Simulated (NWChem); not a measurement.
BPH$_{6}$: energy and gradient calculation

The run: energy and gradient calculation of BPH$_{6}$, SMILES [BH3-][PH3+]. Method and program: HF/def2-SVPD, RHF (NWChem 7.3.0).

The geometry comes from this level: PBE0-D4/def2-TZVP.

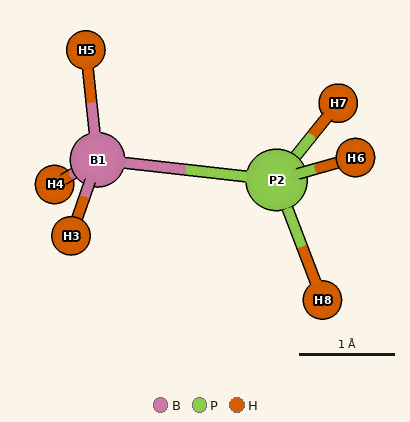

Figure 1. The structure as given in the input (ball-and-stick view, seen at a tilt; atoms are numbered from 1 in the order of the input). Bond lengths as drawn: B–H 1.21 Å, B–P 1.91 Å and H–P 1.41 Å.

## Key numbers

```csv
quantity,value
outcome,converged
total energy,−368.756278 hartree
basis functions,92
largest force,1.439 eV/Å
hardware,"1 thread of Intel Xeon (Sapphire Rapids), 16 GiB of memory available, shared host"
wall time,12 s
peak memory,0.1 GiB
```

## Input file
```python
from ase.io import read
from ase.calculators.nwchem import NWChem

mol = read('run.xyz')

calc = NWChem(
    label='run',
    theory='scf',
    memory='2200 mb',
    basis='def2-SVPD',
    basispar='spherical bse',
    scf={'nopen': '0', 'rhf': None, 'thresh': '1e-08', 'maxiter': '80', 'print': 'low'},
)
mol.calc = calc

forces = mol.get_forces()
e = mol.get_potential_energy()
print(f"E = {e:.6f} eV")
print("forces (eV/A):")
for s, f in zip(mol.symbols, forces):
    print(f"{s:2s} {f[0]:10.5f} {f[1]:10.5f} {f[2]:10.5f}")
```

## File run.xyz
```
8

B     -0.556100     0.227200    -0.914000
P      0.433900    -0.181600     0.667700
H     -1.693400     0.343100    -0.520100
H     -0.367800    -0.730200    -1.628000
H     -0.055500     1.254200    -1.309900
H      0.418800     0.755700     1.718800
H      1.823100    -0.380300     0.547100
H      0.089200    -1.345200     1.382600
```

## File run.nwi
```
title "run"

permanent_dir run

scratch_dir run

start run

geometry units angstrom nocenter noautosym noautoz
  B  -5.5610000000000004e-01 2.2720000000000001e-01 -9.1400000000000003e-01
  P  4.3390000000000001e-01 -1.8160000000000001e-01 6.6769999999999996e-01
  H  -1.6934000000000000e+00 3.4310000000000002e-01 -5.2010000000000001e-01
  H  -3.6780000000000002e-01 -7.3019999999999996e-01 -1.6279999999999999e+00
  H  -5.5500000000000001e-02 1.2542000000000000e+00 -1.3099000000000001e+00
  H  4.1880000000000001e-01 7.5570000000000004e-01 1.7188000000000001e+00
  H  1.8230999999999999e+00 -3.8030000000000003e-01 5.4710000000000003e-01
  H  8.9200000000000002e-02 -1.3452000000000000e+00 1.3826000000000001e+00
end

memory 2200 mb

basis spherical bse noprint
   * library def2-SVPD
end

scf
  nopen 0
  rhf
  thresh 1e-08
  maxiter 80
  print low
end

task scf gradient
```

Run as:
```bash
export ASE_NWCHEM_COMMAND="nwchem PREFIX.nwi > PREFIX.nwo"
python run.py
```

## Log
```
E = -10034.369438 eV
forces (eV/A):
B    -0.33723    0.14090   -0.53875
P     0.74593   -0.31002    1.19037
H    -0.17216    0.02741   -0.00257
H    -0.00833   -0.10588   -0.13925
H     0.02946    0.13961   -0.09986
H    -0.05857   -0.04484   -0.17345
H    -0.16532    0.03990   -0.08680
H    -0.03378    0.11287   -0.14964
```
